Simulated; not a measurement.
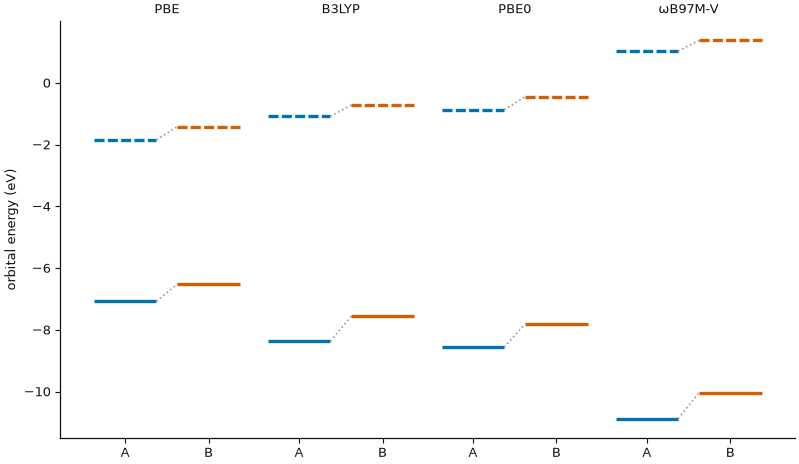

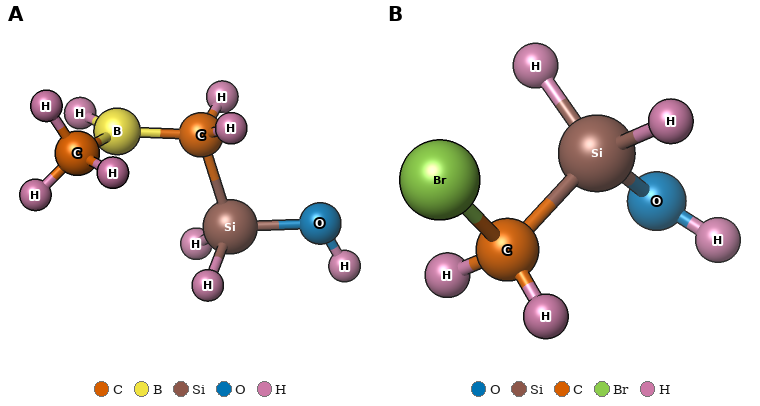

One change: A, C₂H₉BOSi (SMILES CBC[SiH2]O), becomes B, CH₅BrOSi (SMILES O[SiH2]CBr). CH₄B (bound through B) on C is replaced by Br. HOMO (solid) and LUMO (dashed) computed in def2-TZVPP at PBE0-D4/def2-TZVP geometries, both minima by their frequencies, gas phase. Empty levels above zero depend strongly on the basis.

Question: What does the change do to HOMO and LUMO?

Answer: PBE: the HOMO rises by 0.55 eV, the LUMO rises by 0.43 eV, and the separation goes from 5.23 to 5.10 eV. B3LYP: the HOMO rises by 0.81 eV, the LUMO rises by 0.36 eV, and the separation goes from 7.28 to 6.84 eV. PBE0: the HOMO rises by 0.76 eV, the LUMO rises by 0.42 eV, and the separation goes from 7.69 to 7.36 eV. ωB97M-V: the HOMO rises by 0.84 eV, the LUMO rises by 0.35 eV, and the separation goes from 11.91 to 11.41 eV.

Question: Do the functionals agree on the effect?

Answer: They agree on the direction for both levels; the HOMO shift lies between 0.55 and 0.84 eV and the LUMO shift between 0.35 and 0.43 eV, while the separations themselves differ by up to 6.7 eV between functionals.

Known limits of this run: one conformer of each flexible molecule.
